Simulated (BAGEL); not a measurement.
# SiH2SF (SMILES F[SiH2][S]) at UHF/STO-3G (density fitting with qzvpp-jkfit)

What is the vertical electron affinity of SiH2SF at UHF/STO-3G (density fitting with qzvpp-jkfit)? 

The results are computed with BAGEL 1.2.2.

## (1) The system as given

SiH2SF: 5 atoms, total charge 0, spin state doublet. SMILES: `F[SiH2][S]`. Geometry: relaxed at PBE0-D4/def2-TZVP.

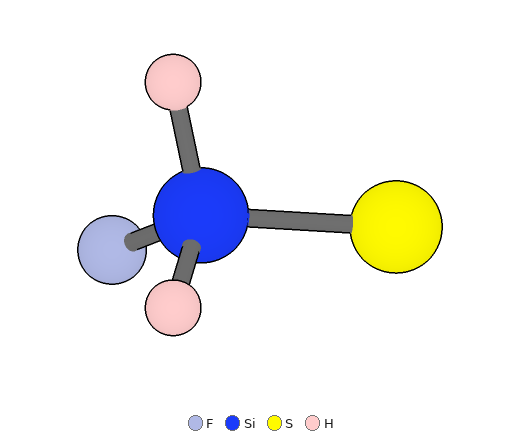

Viewed from a chosen angle; fluorine light blue, silicon blue, sulfur yellow, hydrogen pink.

## (2) The energy at UHF/STO-3G (density fitting with qzvpp-jkfit)

hf.json reads:

```json
{ "bagel" : [

{
  "title" : "molecule",
  "basis" : "sto-3g",
  "df_basis" : "qzvpp-jkfit",
  "angstrom" : true,
  "geometry" : [
    { "atom" : "F", "xyz" : [   -0.324300,   -0.023300,    1.585400 ] },
    { "atom" : "Si", "xyz" : [    0.086000,   -0.081000,    0.044500 ] },
    { "atom" : "S", "xyz" : [   -1.148000,    1.061300,   -1.211000 ] },
    { "atom" : "H", "xyz" : [   -0.023500,   -1.493100,   -0.391000 ] },
    { "atom" : "H", "xyz" : [    1.459700,    0.462600,   -0.069300 ] }
  ]
},
{ "title" : "uhf", "nopen" : 1 },
{ "title" : "print", "file" : "orbitals.molden", "orbitals" : true }

]}
```

Launch:

```bash
$ BAGEL_NUM_THREADS=1 BAGEL hf.json > hf.out
```

The log of the run:

```text
* using 1 threads per process

  ===============================================================
  ===============================================================

  *** Geometry ***

  { "atom" : "F", "xyz" : [     -0.612838,     -0.044031,      2.995972 ] },
  { "atom" : "Si", "xyz" : [      0.162516,     -0.153068,      0.084093 ] },
  { "atom" : "S", "xyz" : [     -2.169406,      2.005566,     -2.288458 ] },
  { "atom" : "H", "xyz" : [     -0.044409,     -2.821550,     -0.738883 ] },
  { "atom" : "H", "xyz" : [      2.758433,      0.874187,     -0.130958 ] },

  Number of auxiliary basis functions:      369

  Since a DF basis is specified, we compute 2- and 3-index integrals:
    o Being stored without compression. Storage requirement is 0.002 GB

  Number of basis functions:       25
  Number of electrons      :       41

    * METHOD: MOLECULE                             0.08

  *** Open-shell HF ***

  === Nuclear Repulsion ===
   142.6437017366

      * DIIS with orbital gradients will be used.

  === UHF iteration (sto-3g) ===
      0       -777.90654059          0.03260755           0.02
      1       -777.98650492          0.00621700           0.02
      2       -777.99013987          0.00166841           0.02
      3       -777.99050052          0.00052823           0.02
      4       -777.99056634          0.00005604           0.02
      5       -777.99057411          0.00000548           0.02
      6       -777.99057573          0.00000315           0.02
      7       -777.99057649          0.00000192           0.02
      8       -777.99057680          0.00000038           0.02
      9       -777.99057680          0.00000009           0.02
     10       -777.99057680          0.00000003           0.02
     11       -777.99057680          0.00000001           0.02
     12       -777.99057680          0.00000001           0.02
    * SCF iteration converged.

    * S^2 (UHF) is 0.7533

    * Permanent dipole moment:
           (   -0.270417,     0.175721,     0.178035) a.u.

    * METHOD: UHF                                  0.35

    * METHOD: PRINT                                0.00

  ===============================================================
```

Run time: 0.58 s. Hardware: 1 thread of Arm Neoverse V2, shared host.

## (3) The singlet anion, same level

input.json reads:

```json
{ "bagel": [

{
  "title": "molecule",
  "basis": "sto-3g",
  "df_basis": "qzvpp-jkfit",
  "angstrom": true,
  "geometry": [
    { "atom": "F", "xyz": [   -0.324300,   -0.023300,    1.585400 ] },
    { "atom": "Si", "xyz": [    0.086000,   -0.081000,    0.044500 ] },
    { "atom": "S", "xyz": [   -1.148000,    1.061300,   -1.211000 ] },
    { "atom": "H", "xyz": [   -0.023500,   -1.493100,   -0.391000 ] },
    { "atom": "H", "xyz": [    1.459700,    0.462600,   -0.069300 ] }
  ]
},
{ "title": "hf", "charge": -1 },
{ "title": "print", "file": "orbitals.molden", "orbitals": true }

]}
```

Launch:

```bash
$ BAGEL_NUM_THREADS=1 BAGEL input.json > input.out
```

The log of the run:

```text
* using 1 threads per process

  ===============================================================
  ===============================================================

  *** Geometry ***

  { "atom" : "F", "xyz" : [     -0.612838,     -0.044031,      2.995972 ] },
  { "atom" : "Si", "xyz" : [      0.162516,     -0.153068,      0.084093 ] },
  { "atom" : "S", "xyz" : [     -2.169406,      2.005566,     -2.288458 ] },
  { "atom" : "H", "xyz" : [     -0.044409,     -2.821550,     -0.738883 ] },
  { "atom" : "H", "xyz" : [      2.758433,      0.874187,     -0.130958 ] },

  Number of auxiliary basis functions:      369

  Since a DF basis is specified, we compute 2- and 3-index integrals:
    o Being stored without compression. Storage requirement is 0.002 GB

  Number of basis functions:       25
  Number of electrons      :       41

    * METHOD: MOLECULE                             0.08

  *** RHF ***

  === Nuclear Repulsion ===
   142.6437017366

      * DIIS with orbital gradients will be used.

  === RHF iteration (sto-3g) ===
      0       -777.70095705          0.01840917           0.01
      1       -777.81515426          0.00399320           0.01
      2       -777.82104135          0.00110941           0.01
      3       -777.82176173          0.00021834           0.01
      4       -777.82179724          0.00003663           0.01
      5       -777.82179813          0.00000573           0.01
      6       -777.82179815          0.00000155           0.01
      7       -777.82179815          0.00000029           0.01
      8       -777.82179815          0.00000010           0.01
      9       -777.82179815          0.00000003           0.01
     10       -777.82179815          0.00000001           0.01
    * SCF iteration converged.

    * Permanent dipole moment:
           (   -0.763817,     0.755299,    -1.070936) a.u.

    * METHOD: HF                                   0.18

    * METHOD: PRINT                                0.00

  ===============================================================
```

Run time: 0.42 s. Hardware: 1 thread of Arm Neoverse V2, shared host.

## (4) Results

Level: UHF/STO-3G (density fitting with qzvpp-jkfit).

| quantity | value |
| --- | --- |
| doublet SiH2SF: total energy | -777.99058 Eh |
| doublet SiH2SF: dipole moment | 0.94 D |
| doublet SiH2SF: ⟨S²⟩ | 0.753 |
| singlet anion: total energy | -777.82180 Eh |
| singlet anion: HOMO energy | 3.52 eV |
| singlet anion: LUMO energy | 19.79 eV |
| singlet anion: HOMO–LUMO gap (to an unbound level, set by the basis) | 16.28 eV |
| vertical electron affinity (to the singlet anion) | -4.593 eV |

**Reading.** The anion lies 4.59 eV (106 kcal/mol) above the neutral: the electron isn't bound at this level, and such a value depends on the basis. Without diffuse functions anions come out too high. Hartree–Fock misses the correlation that binds many anions. In a minimal basis such a difference can be off by several eV, whatever the method. The HOMO (singlet anion) lies at positive energy, 3.52 eV: the electron is unbound at this level or held by a compact basis; values depend on the basis.
